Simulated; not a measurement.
```xyz
12

Ge   -1.1832    0.8922    0.5155
O    -0.1733    0.0336   -0.7098
C    -0.3260   -1.3562   -0.9006
H    -2.6603    0.5387    0.2242
H    -0.8884    2.3789    0.2963
H    -0.7907    0.4047    1.9267
H     1.6954    0.7433   -0.2636
S     2.6736    1.3263    0.4815
H    -1.3617   -1.6273   -1.1846
H     0.3424   -1.6697   -1.7190
H    -0.0564   -1.9403    0.0018
H     2.7284    0.2760    1.3315
```

These are results of RKS B3LYP-D4/def2-SVP, not measurements.

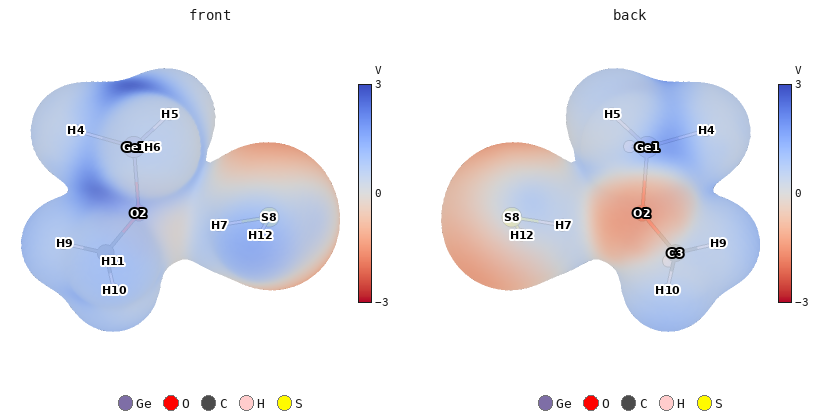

CH6GeO···H2S. The molecular electrostatic potential painted on the density surface at 0.004 e/bohr³, seen from the front and from behind; red is negative and blue positive.

> Which sites attract a positive test charge, and which a negative one?

A positive charge is drawn to the negative regions and a negative charge to the positive ones. The most negative region (about −1.4 V) lies over O2, the most positive (about +2.4 V) over Ge1. O2 is a likely acceptor of a hydrogen bond.

Cost: the B3LYP-D4/def2-SVP relaxation behind this (12 atoms in its input) took 29 s of wall time on 2 threads of Arm Neoverse V1, with a peak memory of 0.29 GiB. The host was shared with other jobs. The program was a development build.
